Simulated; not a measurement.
# Spectral function of the MXene Ti₃C₂

The MXene sheet Ti₃C₂, without end groups, relaxed in the plane (a = 3.098 Å in the plane). On the left, the states along lines of the zone; on the right, cuts at fixed wave vector, each scaled to its own maximum. Calculated with the PBE functional (a plane-wave cutoff of 420 eV and 18 × 18 × 1 k-points). Zero is the Fermi level.

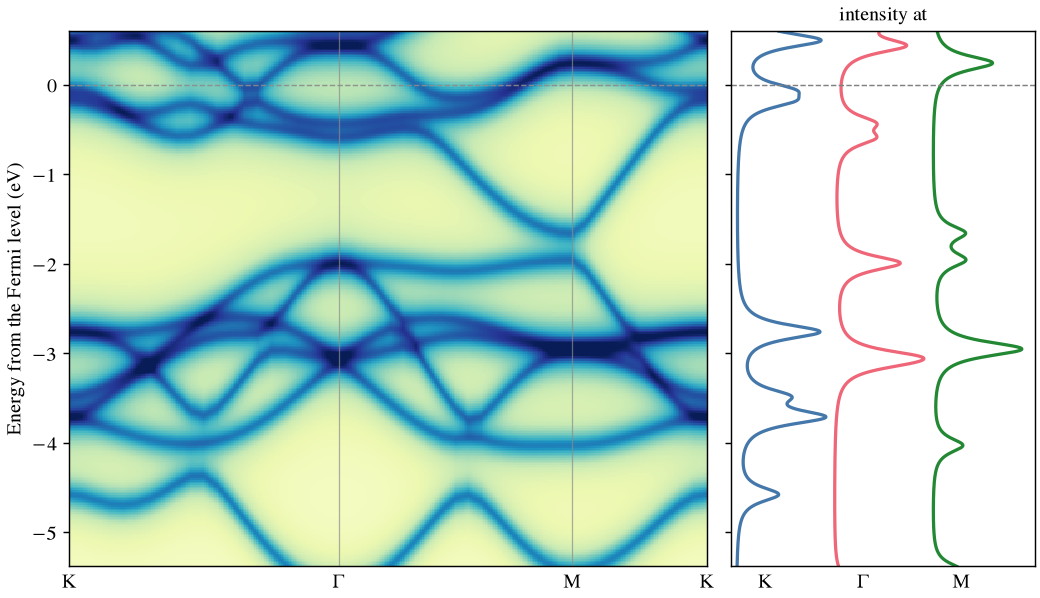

## Exercises

1. At which energies does the curve at M peak, counting down from zero?
2. Is this a metal or does it have a gap?

## Answers

1. At −1.66, −1.95, −2.95 and −4.03 eV.
2. Bands cross the Fermi level on this path, so the sheet is a metal in this calculation.

For this picture levels are drawn 200 meV wide (full width at half height), and joined by number between the computed points, so a crossing can look like a narrow gap; dark means much weight. The map holds no matrix elements and no lifetime beyond the drawn width, so a measured spectrum would differ in brightness. Photoemission itself sees only the part below zero. Spin–orbit coupling is left out.

Run time: 6 s on 4 threads of Arm Neoverse V2, shared host (SCF, states at listed k-points, fields at the nuclei and DOS, PBE, Ti3C2, 5 atoms, k-mesh 18×18×1, cutoff 420 eV).
